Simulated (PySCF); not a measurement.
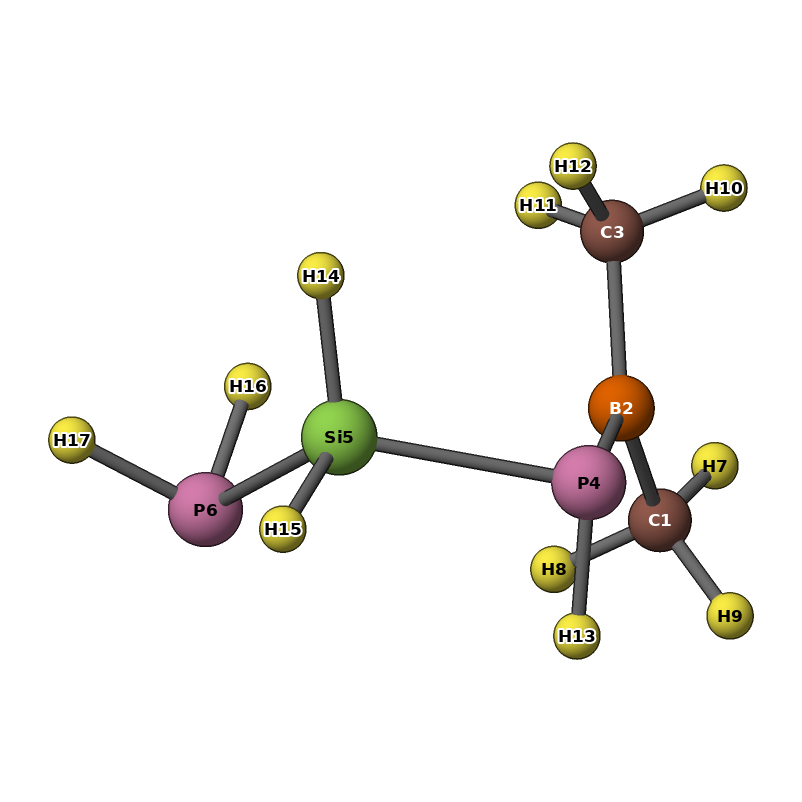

The questions are on isotropic NMR shieldings of the P atoms. The geometry was computed by an optimisation with GFN2-xTB. No frequency run is at hand to confirm it as a minimum. Method: GIAO PBE0/pcSseg-1 NMR shielding, non-relativistic, gas phase (PySCF 2.14.0).

List the isotropic NMR shieldings of the P atoms.

```csv
atom,σ (ppm)
P4,519.5
P6,607.3
```

The geometry is semi-empirical. Around B, P, Si such bond lengths and angles can be off by a tenth of an ångström or more and by several degrees, and values that hang on the shape move with them.

Cost: the PBE0/pcSseg-1 NMR shielding run behind this (17 atoms in its input) took 24 s of wall time on one thread (processor not recorded).
